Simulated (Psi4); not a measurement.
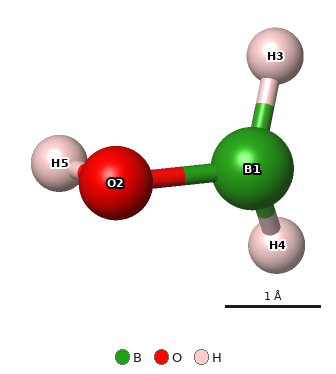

Figure 1. The input geometry (ball-and-stick view, seen at a tilt; atoms are numbered from 1 in the order of the input). Bond lengths as drawn: B–H 1.27 Å, B–O 1.53 Å and H–O 0.96 Å.

## Excited-state calculation, with input and output: BH3O (charge −1)

The run: excited-state calculation of BH3O, charge −1, multiplicity 2, SMILES [BH2-]O. Method and program: TDA (BP86)/cc-pVTZ-DK, UKS, DKH2 (Psi4 1.11).

The geometry comes from this level: GFN2-xTB.

Output
```
Relativistic analytic gradients are not implemented yet, re-routing to finite differences.

   => Loading Basis Set <=

    Name: CC-PVTZ-DK
    Role: ORBITAL
    Keyword: BASIS

         ---------------------------------------------------------
                                   SCF
                              UKS Reference
                        1 Threads,   1525 MiB Core
         ---------------------------------------------------------

  ==> Geometry <==

    Molecular point group: c1
    Full point group: C1

    Geometry (in Angstrom), charge = -1, multiplicity = 2:

       Center              X                  Y                   Z               Mass
    ------------   -----------------  -----------------  -----------------  -----------------
         B           -0.499843511304    -0.682588963859    -0.019600076562    11.009305360000
         O            0.313826488696     0.606281036141     0.080299923438    15.994914619570
         H            0.092386488696    -1.655718963859     0.535119923438     1.007825032230
         H           -0.764653511304    -0.978518963859    -1.222580076562     1.007825032230
         H            1.151816488696     0.468601036141    -0.372850076562     1.007825032230

  Running in c1 symmetry.

  Rotational constants: A =      4.84986  B =      0.79882  C =      0.76822 [cm^-1]
  Rotational constants: A = 145394.99750  B =  23948.00442  C =  23030.80569 [MHz]
  Nuclear repulsion =   28.051313121184283

  Charge       = -1
  Multiplicity = 2
  Electrons    = 17
  Nalpha       = 9
  Nbeta        = 8

  ==> Algorithm <==

  SCF Algorithm Type is DF.
  DIIS enabled.
  MOM disabled.
  Fractional occupation disabled.
  Guess Type is SAD.
  Energy threshold   = 1.00e-06
  Density threshold  = 1.00e-06
  Integral threshold = 1.00e-12

  ==> Primary Basis <==

  Basis Set: CC-PVTZ-DK
    Blend: CC-PVTZ-DK
    Number of shells: 38
    Number of basis functions: 102
    Number of Cartesian functions: 115
    Spherical Harmonics?: true
    Max angular momentum: 3

  ==> DFT Potential <==

   => LibXC <=

    Version 7.1.2

   => Composite Functional: BP86 <=

    BP86 GGA Exchange-Correlation Functional

    Deriv               =              1
    GGA                 =           TRUE
    Meta                =          FALSE

    Exchange Hybrid     =          FALSE
    MP2 Hybrid          =          FALSE

   => Exchange Functionals <=

    1.0000     XC_GGA_X_B88

   => Correlation Functionals <=

    1.0000     XC_GGA_C_P86

   => LibXC Density Thresholds  <==

    XC_GGA_C_P86:  1.00E-15
    XC_GGA_X_B88:  1.00E-15

   => Molecular Quadrature <=

    Radial Scheme          =       TREUTLER
    Pruning Scheme         =           NONE
    Nuclear Scheme         =       TREUTLER

    Blocking Scheme        =         OCTREE
    BS radius alpha        =              1
    Pruning alpha          =              1
    Radial Points          =             75
    Spherical Points       =            302
    Total Points           =         109728
    Total Blocks           =            882
    Max Points             =            256
    Max Functions          =            102
    Weights Tolerance      =       1.00E-15

   => Loading Basis Set <=

    Name: (CC-PVTZ-DK AUX)
    Role: JKFIT
    Keyword: DF_BASIS_SCF

   => Loading Basis Set <=

    Name: (CC-PVTZ-DK AUX)
    Role: DECON
    Keyword: BASIS_RELATIVISTIC

  ==> Integral Setup <==

  DFHelper Memory: AOs need 0.018 GiB; user supplied 0.824 GiB.
  SCF_SUBTYPE=INCORE selected. In-core MEM_DF algorithm will be used.
  Using in-core AOs.

  ==> MemDFJK: Density-Fitted J/K Matrices <==

    J tasked:                   Yes
    K tasked:                    No
    wK tasked:                   No
    Memory [MiB]:               843
    Algorithm:                 Core
    Schwarz Cutoff:           1E-12
    Mask sparsity (%):       0.0000
    Fitting Condition:        1E-10

   => Auxiliary Basis Set <=

  Basis Set: (CC-PVTZ-DK AUX)
    Blend: DEF2-UNIVERSAL-JKFIT
    Number of shells: 68
    Number of basis functions: 206
    Number of Cartesian functions: 242
    Spherical Harmonics?: true
    Max angular momentum: 4

  Cached 100.0% of DFT collocation blocks in 0.294 [GiB].

    Computing 2-order Douglas-Kroll-Hess integrals.
    Adding Douglas-Kroll-Hess corrections to the potential integrals.
  Minimum eigenvalue in the overlap matrix is 2.2571860284E-03.
  Reciprocal condition number of the overlap matrix is 3.9933328117E-04.
    Using symmetric orthogonalization.

  ==> Pre-Iterations <==

  SCF Guess: Superposition of Atomic Densities via on-the-fly atomic UHF (no occupation information).

   -------------------------
    Irrep   Nso     Nmo
   -------------------------
     A        102     102
   -------------------------
    Total     102     102
   -------------------------

  ==> Iterations <==

                           Total Energy        Delta E     RMS |[F,P]|

   @DF-UKS iter SAD:  -101.35082674663965   -1.01351e+02   0.00000e+00
   @DF-UKS iter   1:  -101.57159153480727   -2.20765e-01   8.62520e-03 DIIS/ADIIS
   @DF-UKS iter   2:  -100.27235571543062    1.29924e+00   1.82962e-02 DIIS/ADIIS
   @DF-UKS iter   3:  -101.91637701240312   -1.64402e+00   2.21201e-03 DIIS/ADIIS
   @DF-UKS iter   4:  -101.93443729093744   -1.80603e-02   1.52457e-03 DIIS/ADIIS
   @DF-UKS iter   5:  -101.94737815611064   -1.29409e-02   2.03801e-04 DIIS/ADIIS
   @DF-UKS iter   6:  -101.94762046975593   -2.42314e-04   4.17002e-05 DIIS
   @DF-UKS iter   7:  -101.94763008949383   -9.61974e-06   7.64399e-06 DIIS
   @DF-UKS iter   8:  -101.94763043343552   -3.43942e-07   1.60544e-06 DIIS
   @DF-UKS iter   9:  -101.94763045007703   -1.66415e-08   1.76956e-07 DIIS
  Energy and wave function converged.

  ==> Post-Iterations <==

   Electrons on quadrature grid:
      Nalpha   =    8.9999914179 ; deviation = -8.582e-06
      Nbeta    =    7.9999977009 ; deviation = -2.299e-06
      Ntotal   =   16.9999891189 ; deviation = -1.088e-05

   @Spin Contamination Metric:   2.263995683E-03
   @S^2 Expected:                7.500000000E-01
   @S^2 Observed:                7.522639957E-01
   @S   Expected:                5.000000000E-01
   @S   Observed:                5.000000000E-01

    Orbital Energies [Eh]
    ---------------------

    Alpha Occupied:

       1A    -18.531810     2A     -6.277172     3A     -0.657980
       4A     -0.227333     5A     -0.156412     6A     -0.074833
       7A     -0.060203     8A      0.019590     9A      0.105213

    Alpha Virtual:

      10A      0.210870    11A      0.287930    12A      0.290653
      13A      0.318485    14A      0.343799    15A      0.366903
      16A      0.437832    17A      0.501584    18A      0.555909
      19A      0.565887    20A      0.605906    21A      0.619634
      22A      0.644261    23A      0.691305    24A      0.751468
      25A      0.788137    26A      0.829033    27A      0.893222
      28A      0.960039    29A      0.995819    30A      1.041904
      31A      1.045077    32A      1.166820    33A      1.180758
      34A      1.289851    35A      1.308727    36A      1.385565
      37A      1.465280    38A      1.497077    39A      1.542443
      40A      1.587898    41A      1.743070    42A      1.805588
      43A      1.879636    44A      1.891701    45A      1.906120
      46A      1.969293    47A      2.020689    48A      2.086266
      49A      2.090721    50A      2.171492    51A      2.180487
      52A      2.244587    53A      2.275325    54A      2.471144
      55A      2.489167    56A      2.608081    57A      2.644982
      58A      2.700242    59A      2.825947    60A      2.966711
      61A      3.061538    62A      3.422808    63A      3.441283
      64A      3.460455    65A      3.553693    66A      3.656601
      67A      3.702572    68A      3.769132    69A      3.886719
      70A      3.909442    71A      3.975290    72A      3.980914
      73A      4.011724    74A      4.036016    75A      4.156707
      76A      4.185683    77A      4.300315    78A      4.308699
      79A      4.335607    80A      4.377943    81A      4.493783
      82A      4.554323    83A      4.653887    84A      4.748729
      85A      4.775721    86A      4.870886    87A      4.890250
      88A      5.160273    89A      5.546802    90A      5.600808
      91A      5.725503    92A      5.764967    93A      6.562940
      94A      6.595370    95A      6.707296    96A      6.750457
      97A      6.861902    98A      6.873651    99A      7.071303
     100A      7.362447   101A      8.299378   102A     11.160373

    Beta Occupied:

       1A    -18.531135     2A     -6.269098     3A     -0.656392
       4A     -0.217187     5A     -0.147052     6A     -0.070306
       7A     -0.054872     8A      0.022092

    Beta Virtual:

       9A      0.177055    10A      0.215751    11A      0.295531
      12A      0.300253    13A      0.333298    14A      0.350517
      15A      0.419396    16A      0.463665    17A      0.514513
      18A      0.566976    19A      0.587372    20A      0.623150
      21A      0.629601    22A      0.663733    23A      0.714904
      24A      0.765837    25A      0.798404    26A      0.840183
      27A      0.895514    28A      0.972882    29A      1.001119
      30A      1.054280    31A      1.062689    32A      1.186365
      33A      1.197863    34A      1.304202    35A      1.318375
      36A      1.408158    37A      1.471587    38A      1.528751
      39A      1.557418    40A      1.619726    41A      1.766205
      42A      1.817102    43A      1.901575    44A      1.912077
      45A      1.929894    46A      2.016619    47A      2.053855
      48A      2.104856    49A      2.124989    50A      2.196284
      51A      2.198243    52A      2.290838    53A      2.322035
      54A      2.492206    55A      2.500402    56A      2.635638
      57A      2.658261    58A      2.720574    59A      2.835995
      60A      2.973162    61A      3.071445    62A      3.426352
      63A      3.446621    64A      3.463330    65A      3.558938
      66A      3.662529    67A      3.708489    68A      3.776364
      69A      3.892372    70A      3.915037    71A      3.981584
      72A      3.988439    73A      4.018357    74A      4.039863
      75A      4.158442    76A      4.194056    77A      4.304095
      78A      4.319047    79A      4.342038    80A      4.385293
      81A      4.505669    82A      4.559950    83A      4.659977
      84A      4.757280    85A      4.781379    86A      4.878566
      87A      4.897226    88A      5.163757    89A      5.548805
      90A      5.604148    91A      5.728154    92A      5.767020
      93A      6.565639    94A      6.597563    95A      6.710407
      96A      6.753305    97A      6.865633    98A      6.875353
      99A      7.075908   100A      7.367223   101A      8.321901
     102A     11.163251

    Final Occupation by Irrep:
              A
    DOCC [     8 ]
    SOCC [     1 ]
    NA   [     9 ]
    NB   [     8 ]

  @DF-UKS Final Energy:  -101.94763045007703

   => Energetics <=

    Nuclear Repulsion Energy =             28.0513131211842826
    One-Electron Energy =                -198.2141324405445175
    Two-Electron Energy =                  82.1542637760608159
    DFT Exchange-Correlation Energy =     -13.9390749067776056
    Empirical Dispersion Energy =           0.0000000000000000
    VV10 Nonlocal Energy =                  0.0000000000000000
    Total Energy =                       -101.9476304500770283

  UHF NO Occupations:
  HONO-2 :    7  A 1.9997209
  HONO-1 :    8  A 1.9993413
  HONO-0 :    9  A 1.0000000
  LUNO+0 :   10  A 0.0006587
  LUNO+1 :   11  A 0.0002791
  LUNO+2 :   12  A 0.0001362
  LUNO+3 :   13  A 0.0000518

Computation Completed

Properties will be evaluated at   0.000000,   0.000000,   0.000000 [a0]

Properties computed using the SCF density matrix

 Multipole Moments:

 ------------------------------------------------------------------------------------
     Multipole            Electronic (a.u.)      Nuclear  (a.u.)        Total (a.u.)
 ------------------------------------------------------------------------------------

 L = 1.  Multiply by 2.5417464519 to convert [e a0] to [Debye]
 Dipole X            :          0.2334833            0.9277494            1.1612327
 Dipole Y            :          2.3210948           -1.3763507            0.9447441
 Dipole Z            :          0.7780132           -0.9749309           -0.1969177
 Magnitude           :                                                    1.5098938

 ------------------------------------------------------------------------------------

	total time  =          5 seconds =       0.08 minutes

******************************************************************************************
**********                               WARNING                                **********
**********       The names of excited state variables changed between 1.5       **********
**********     and 1.6. For a quick solution, remove the symmetry specifier     **********
**********   from the variable name. For full details, see 'Notes on Psivars'   **********
**********                        in the documentation.                         **********
******************************************************************************************

         ---------------------------------------------------------
                         TDSCF excitation energies
         ---------------------------------------------------------

  ==> Options <==

     Residual threshold  : 1.0000e-04
     Initial guess       : denominators
     Reference           : UHF
     Solver type         : TDA (Davidson)

  ==> Requested Excitations <==

      3 singlet states with A symmetry

  ==> Seeking the lowest 3 singlet states with A symmetry

                         Generalized Davidson Solver

  ==> Options <==

    Max number of iterations        = 60
    Eigenvector tolerance           = 1.0000e-04
    Max number of expansion vectors = 600

  => Iterations <=
                           Max[D[value]]     Max[|R|]   # vectors
  DavidsonSolver iter   1:   1.79507e-01  3.79818e-02     12
  DavidsonSolver iter   2:   1.46888e-03  1.10208e-02     15
  DavidsonSolver iter   3:   1.20282e-04  2.94790e-03     18
  DavidsonSolver iter   4:   8.87950e-06  4.79129e-04     21
  DavidsonSolver iter   5:   2.29408e-07  1.09344e-04     24
  DavidsonSolver iter   6:   1.51916e-08  3.30245e-05     25      Converged

******************************************************************************************
**********                               WARNING                                **********
**********  Length-gauge rotatory strengths are **NOT** gauge-origin invariant  **********
******************************************************************************************

                                    Excitation Energy         Total Energy        Oscillator Strength             Rotatory Strength
     #   Sym: GS->ES (Trans)        au              eV              au          au (length)    au (velocity)    au (length)    au (velocity)
    ---- -------------------- --------------- --------------- --------------- --------------- --------------- --------------- ---------------
     1        A->A (1 A)       0.10167         2.76665        -101.84596       0.0139          0.0078          0.0000          0.0012
     2        A->A (1 A)       0.15247         4.14891        -101.79516       0.0007          0.0003         -0.0007          0.0001
     3        A->A (1 A)       0.17791         4.84113        -101.76972       0.0072          0.0101         -0.0002         -0.0002

Contributing excitations
Only contributions with abs(coeff) > 1.00e-01 will be printed:

Excited State    1 (1 A):   0.10167 au   448.14 nm f = 0.0139
Alpha orbitals:
  Sums of squares: Xssq =  9.991034e-01
      9a (a) ->  10a (a)    0.999153 (99.831%)
Beta orbitals:
  Sums of squares: Xssq =  8.966478e-04

Excited State    2 (1 A):   0.15247 au   298.84 nm f = 0.0007
Alpha orbitals:
  Sums of squares: Xssq =  3.545343e-03
Beta orbitals:
  Sums of squares: Xssq =  9.964547e-01
      8a (b) ->   9a (b)    0.997485 (99.498%)

Excited State    3 (1 A):   0.17791 au   256.11 nm f = 0.0072
Alpha orbitals:
  Sums of squares: Xssq =  9.974072e-01
      9a (a) ->  11a (a)    0.692277 (47.925%)
      9a (a) ->  12a (a)   -0.718340 (51.601%)
Beta orbitals:
  Sums of squares: Xssq =  2.592779e-03

******************************************************************************************
**********                               WARNING                                **********
**********       The names of excited state variables changed between 1.5       **********
**********     and 1.6. For a quick solution, remove the symmetry specifier     **********
**********   from the variable name. For full details, see 'Notes on Psivars'   **********
**********                        in the documentation.                         **********
******************************************************************************************
```

Standard output
```
E = -101.94763045
```

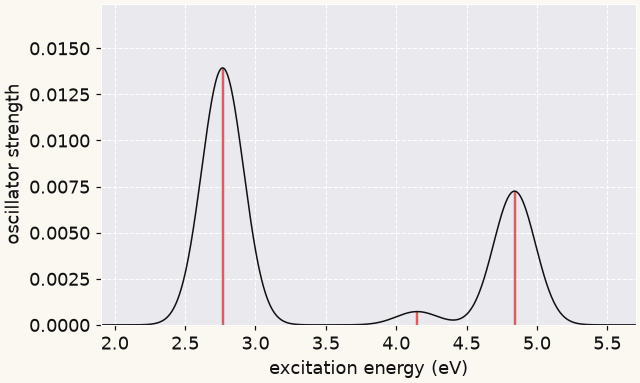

Figure 2. Computed excitations as sticks (degenerate states added up, dark ones marked on the axis), with a Gaussian envelope of 0.35 eV full width at half maximum, scaled to the tallest. Of the 3 states the lowest lies at 2.77 eV (f = 0.014); the strongest line is at 2.77 eV, or 448 nm (f = 0.014).

This output came from the following input.

Input file (job.py)
```python
import psi4

psi4.set_memory(1600000000)
psi4.set_num_threads(1)
psi4.core.set_output_file('psi4.out', False)

geom = psi4.geometry("""
-1 2
B     -0.558550    -0.234200     0.180320
O      0.255120     1.054670     0.280220
H      0.033680    -1.207330     0.735040
H     -0.823360    -0.530130    -1.022660
H      1.093110     0.916990    -0.172930
symmetry c1
""")

options = {'basis': 'cc-pVTZ-DK', 'reference': 'uks', 'scf_type': 'df', 'tdscf_states': 3, 'tdscf_tda': True, 'relativistic': 'dkh', 'dkh_order': 2}
psi4.set_options(options)

E, wfn = psi4.energy('td-bp86', return_wfn=True)
print('E =', round(E, 9))
```

Launched with:
```bash
python job.py
```

Key numbers

- outcome: converged
- total energy: −101.947630 hartree
- basis functions: 102
- ⟨S²⟩: 0.752
- lowest excitation: 2.77 eV
- hardware: 1 thread of Intel Xeon (Granite Rapids), 192 GiB of memory available, shared host
- wall time: 16 s
- peak memory: 0.53 GiB

Remarks

Also noted for this run: unbound anion.
